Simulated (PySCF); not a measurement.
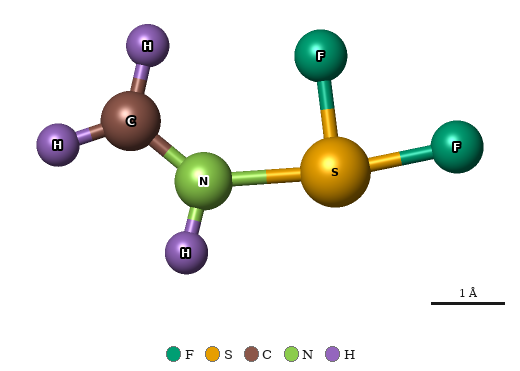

The structure as given in the input (ball-and-stick view, seen on its broad side).

Geometry relaxation, with input and output: CH3F2NS

System: CH3F2NS.
Method: PBE0-D3(BJ)/def2-SVPD geometry optimisation, gas phase (PySCF 2.14.0).

Input file
```
{"job": {"xc": "PBE0", "basis": "def2-SVPD", "d3": "d3bj", "grid": 2, "kind": "geom", "shake": 0.01}, "charge": 0, "multiplicity": 1, "parts": [{"atoms": "0-2", "charge": 0, "multiplicity": 1}, {"atoms": "3-7", "charge": 0, "multiplicity": 1}]}
F     -0.946878    -0.161382    -0.317660
S      0.026662     0.728863     0.795357
F      0.932702    -0.618335     0.876736
C      2.298468     1.096427     2.601008
N      1.202695     1.475343     1.981338
H      2.807668     1.733801     3.283022
H      2.629342     0.090873     2.428177
H      0.895407     2.433343     2.160483
```

The first line tells a small driver script what to run in PySCF; the rest is the geometry in Å.

Hardware: 1 CPU thread, shared host.

Command:
```bash
OMP_NUM_THREADS=1 python <driver script> task.json out
```

Output
```
step   0  E = -691.68579937  max force = 0.049076
step   1  E = -691.69200714  max force = 0.026390
step   2  E = -691.69255228  max force = 0.011329
step   3  E = -691.69360542  max force = 0.012126
step   4  E = -691.69376975  max force = 0.006797
step   5  E = -691.69418653  max force = 0.003359
step   6  E = -691.69437257  max force = 0.003964
step   7  E = -691.69459042  max force = 0.003579
step   8  E = -691.69472058  max force = 0.001967
step   9  E = -691.69478178  max force = 0.000696
step  10  E = -691.69482142  max force = 0.000664
step  11  E = -691.69484123  max force = 0.001002
step  12  E = -691.69484796  max force = 0.000594
step  13  E = -691.69485027  max force = 0.000153
optimisation converged
```

Trajectory as extended XYZ (Å, eV, eV/Å), 13 of the 14 frames kept, from step=0 to step=13
```
8
Properties=species:S:1:pos:R:3:forces:R:3 step=0 energy=-18821.72929
F    -0.9469   -0.1614   -0.3177   -0.2282  -0.0761  -0.1801
S     0.0267    0.7289    0.7954   -1.1705   0.2630  -0.7750
F     0.9327   -0.6183    0.8767    0.6619  -0.3361   0.3283
C     2.2985    1.0964    2.6010   -2.5218   0.2353  -1.4949
N     1.2027    1.4753    1.9813    2.5236  -0.1933   1.6262
H     2.8077    1.7338    3.2830    0.4786   0.7573   0.6010
H     2.6293    0.0909    2.4282    0.2698  -0.6175  -0.1242
H     0.8954    2.4333    2.1605   -0.0134  -0.0326   0.0188
8
Properties=species:S:1:pos:R:3:forces:R:3 step=1 energy=-18821.89821
F    -0.9303   -0.0798   -0.4662   -0.0126  -0.0208  -0.0660
S     0.0388    0.8065    0.6076    0.2189  -0.4433  -0.0506
F     1.0030   -0.5400    0.7985   -0.3039   0.0842  -0.1438
C     2.1805    0.9993    2.7231    1.3570  -0.1368   0.7026
N     1.3244    1.5317    1.9840   -1.2643   0.7390  -0.6407
H     2.7058    1.5877    3.4905   -0.0827  -0.1878   0.0413
H     2.4717   -0.0415    2.5501   -0.1381  -0.0070   0.0286
H     1.0685    2.5062    2.1525    0.2257  -0.0275   0.1285
8
Properties=species:S:1:pos:R:3:forces:R:3 step=2 energy=-18821.91305
F    -0.8929   -0.1304   -0.4849   -0.2524   0.2202  -0.1428
S     0.0359    0.7906    0.5981   -0.0877  -0.5826  -0.3300
F     0.9442   -0.5863    0.7956    0.1784   0.4111   0.3333
C     2.2046    1.0424    2.7082   -0.1261  -0.4263  -0.1941
N     1.2956    1.5712    1.9919    0.4970   0.1263   0.5463
H     2.7448    1.5408    3.5231   -0.1307   0.2552  -0.1479
H     2.4414   -0.0066    2.5096    0.0354  -0.0421  -0.0017
H     1.0888    2.5485    2.1986   -0.1140   0.0383  -0.0631
8
Properties=species:S:1:pos:R:3:forces:R:3 step=3 energy=-18821.94171
F    -0.9252   -0.1021   -0.5079    0.0921  -0.0585   0.0327
S     0.0335    0.7721    0.5908   -0.0598  -0.1378  -0.1476
F     0.9781   -0.5673    0.8385   -0.1997   0.0349  -0.1224
C     2.2087    1.0285    2.7032   -0.3945  -0.0167  -0.2547
N     1.2939    1.5602    1.9895    0.6236   0.0288   0.6184
H     2.7263    1.5619    3.5086    0.0023   0.1168  -0.0823
H     2.4577   -0.0209    2.5195    0.0051   0.0182  -0.0181
H     1.0895    2.5378    2.1980   -0.0692   0.0142  -0.0260
8
Properties=species:S:1:pos:R:3:forces:R:3 step=4 energy=-18821.94618
F    -0.9167   -0.0916   -0.5211   -0.0041   0.0391  -0.0131
S     0.0330    0.7767    0.5891   -0.1142  -0.1862  -0.1815
F     0.9399   -0.5862    0.8245    0.0043   0.0850   0.0565
C     2.2132    1.0155    2.7098   -0.0120   0.3495   0.0736
N     1.3018    1.5491    2.0073   -0.0026  -0.1020   0.0136
H     2.7164    1.6100    3.4804    0.1655  -0.1699   0.0694
H     2.4880   -0.0298    2.5411   -0.0602   0.0257  -0.0249
H     1.0869    2.5265    2.2090    0.0234  -0.0412   0.0064
8
Properties=species:S:1:pos:R:3:forces:R:3 step=5 energy=-18821.95752
F    -0.9012   -0.1020   -0.5386    0.0308   0.0404   0.0098
S     0.0324    0.7682    0.5831   -0.1509  -0.1513  -0.1651
F     0.9338   -0.5896    0.8503    0.0014   0.0149   0.0190
C     2.2103    1.0308    2.7128    0.1464  -0.0401  -0.0120
N     1.2913    1.5548    2.0179   -0.0597   0.1727   0.0863
H     2.7591    1.5913    3.4782   -0.0043   0.0013   0.0260
H     2.4661   -0.0151    2.5229    0.0052  -0.0340   0.0289
H     1.0707    2.5318    2.2136    0.0310  -0.0038   0.0072
8
Properties=species:S:1:pos:R:3:forces:R:3 step=6 energy=-18821.96258
F    -0.8900   -0.1099   -0.5622    0.0451   0.0291   0.0287
S     0.0261    0.7557    0.5751   -0.1791  -0.0788  -0.1613
F     0.9181   -0.5994    0.8708    0.0196  -0.0205   0.0104
C     2.2176    1.0400    2.7075   -0.0952  -0.0522  -0.0765
N     1.2799    1.5603    2.0296    0.1940   0.0844   0.2038
H     2.7766    1.5943    3.4703   -0.0022   0.0375  -0.0085
H     2.4646   -0.0089    2.5187    0.0258  -0.0101   0.0112
H     1.0696    2.5381    2.2302   -0.0079   0.0106  -0.0078
8
Properties=species:S:1:pos:R:3:forces:R:3 step=8 energy=-18821.97205
F    -0.8567   -0.1301   -0.6311    0.0173   0.0074   0.0285
S    -0.0016    0.7209    0.5482   -0.1011   0.0165  -0.0804
F     0.8777   -0.6240    0.9039    0.0362  -0.0513  -0.0013
C     2.2256    1.0560    2.7095   -0.0367  -0.0241   0.0171
N     1.2584    1.5712    2.0755    0.0819   0.0371   0.0447
H     2.8281    1.6201    3.4331   -0.0087   0.0003   0.0018
H     2.4640    0.0029    2.5267    0.0095   0.0095  -0.0090
H     1.0669    2.5531    2.2744    0.0016   0.0047  -0.0016
8
Properties=species:S:1:pos:R:3:forces:R:3 step=9 energy=-18821.97372
F    -0.8554   -0.1354   -0.6440   -0.0089  -0.0011   0.0087
S    -0.0118    0.7140    0.5383   -0.0248  -0.0050  -0.0358
F     0.8783   -0.6252    0.8952    0.0109  -0.0076  -0.0061
C     2.2240    1.0566    2.7153    0.0043   0.0038   0.0270
N     1.2586    1.5775    2.0848    0.0301   0.0200  -0.0027
H     2.8324    1.6185    3.4362   -0.0050  -0.0112   0.0071
H     2.4607    0.0033    2.5303   -0.0061   0.0041  -0.0060
H     1.0756    2.5609    2.2842   -0.0005  -0.0030   0.0078
8
Properties=species:S:1:pos:R:3:forces:R:3 step=10 energy=-18821.97479
F    -0.8636   -0.1374   -0.6492   -0.0234  -0.0042  -0.0073
S    -0.0194    0.7117    0.5282    0.0338  -0.0292  -0.0009
F     0.8890   -0.6200    0.8732   -0.0150   0.0288  -0.0074
C     2.2217    1.0544    2.7223    0.0159   0.0079   0.0341
N     1.2655    1.5850    2.0871   -0.0117   0.0110  -0.0173
H     2.8292    1.6083    3.4504   -0.0018  -0.0127   0.0085
H     2.4516   -0.0001    2.5358   -0.0014   0.0009  -0.0113
H     1.0882    2.5683    2.2923    0.0037  -0.0025   0.0016
8
Properties=species:S:1:pos:R:3:forces:R:3 step=11 energy=-18821.97533
F    -0.8744   -0.1333   -0.6516   -0.0188  -0.0037  -0.0062
S    -0.0212    0.7137    0.5190    0.0515  -0.0307   0.0076
F     0.8973   -0.6137    0.8533   -0.0252   0.0350  -0.0087
C     2.2189    1.0499    2.7302    0.0106   0.0117   0.0045
N     1.2746    1.5905    2.0854   -0.0085   0.0045  -0.0130
H     2.8187    1.5931    3.4725    0.0003  -0.0072   0.0057
H     2.4477   -0.0034    2.5351   -0.0061  -0.0050   0.0014
H     1.1008    2.5733    2.2963   -0.0038  -0.0045   0.0087
8
Properties=species:S:1:pos:R:3:forces:R:3 step=12 energy=-18821.97552
F    -0.8818   -0.1263   -0.6530   -0.0064   0.0004  -0.0015
S    -0.0183    0.7183    0.5120    0.0306  -0.0157   0.0023
F     0.9023   -0.6084    0.8390   -0.0161   0.0183  -0.0033
C     2.2173    1.0458    2.7347   -0.0016  -0.0002  -0.0021
N     1.2823    1.5933    2.0823   -0.0095   0.0027   0.0012
H     2.8097    1.5807    3.4890    0.0005  -0.0022   0.0032
H     2.4436   -0.0074    2.5356    0.0023  -0.0024  -0.0005
H     1.1072    2.5743    2.3005    0.0002  -0.0009   0.0006
8
Properties=species:S:1:pos:R:3:forces:R:3 step=13 energy=-18821.97558
F    -0.8822   -0.1187   -0.6568    0.0018   0.0020   0.0016
S    -0.0138    0.7230    0.5072    0.0068   0.0023  -0.0044
F     0.9004   -0.6066    0.8357   -0.0030   0.0009   0.0007
C     2.2160    1.0424    2.7371   -0.0022  -0.0030  -0.0079
N     1.2854    1.5937    2.0815   -0.0011   0.0002   0.0041
H     2.8035    1.5724    3.4987    0.0000  -0.0001   0.0009
H     2.4439   -0.0096    2.5329   -0.0002  -0.0017   0.0032
H     1.1092    2.5735    2.3038   -0.0020  -0.0006   0.0018
```

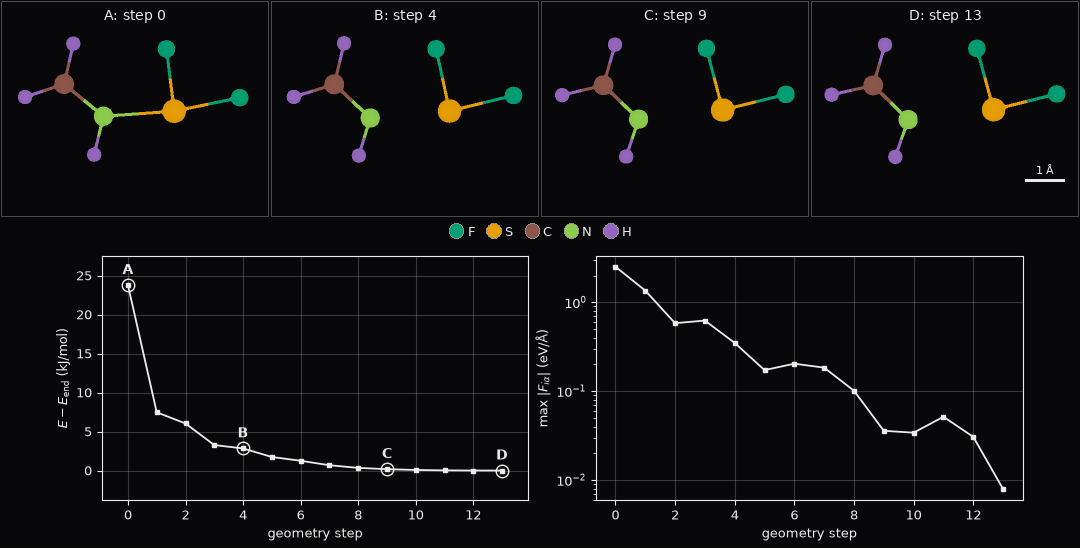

Frames of the relaxation (ball-and-stick view, seen at a tilt) above the curves, on which the letters mark them (steps are counted from 0).

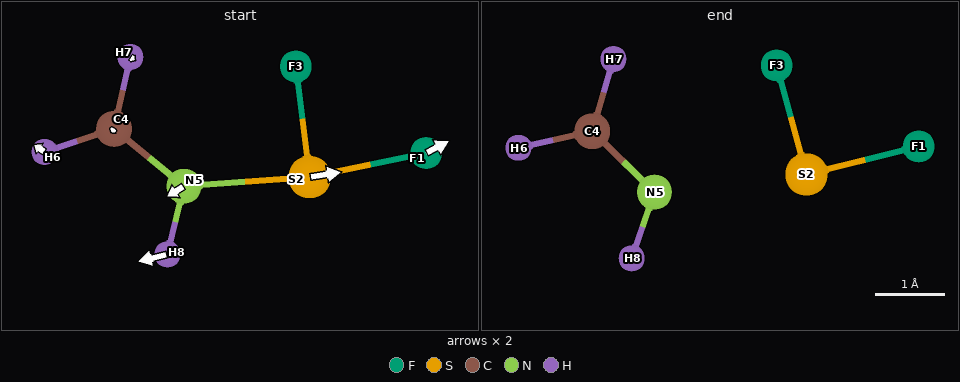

Before (left) and after (right) the relaxation, at one scale (ball-and-stick view, seen at a tilt). The white arrows give the displacements, magnified 2 times. The energy falls by 23.8 kJ/mol in 13 geometry steps. The largest force component goes from 2.5 to 0.0079 eV/Å. The largest move after the best rigid fit is that of S2, 0.25 Å. By element the largest moves are S 0.25 Å, H 0.23 Å, F 0.20 Å, N 0.16 Å, C 0.05 Å. Distances before and after: S2–N5 1.829 → 2.219 Å, C4–N5 1.315 → 1.265 Å, F1–S2 1.726 → 1.679 Å, C4–H6 1.063 → 1.098 Å. Among the angles that change: F1–S2–F3 85.4° → 91.2°, H6–C4–H7 121.2° → 118.8°. (Atoms are counted from 1 in the order of the input.)

Key numbers

- outcome: converged
- total energy: −691.694850 hartree
- dipole moment: 5.97 D
- point group: Cs
- wall time: 94 s
- peak memory: 0.57 GiB

Hardware: one thread of Arm Neoverse V2. The machine was shared with other jobs.
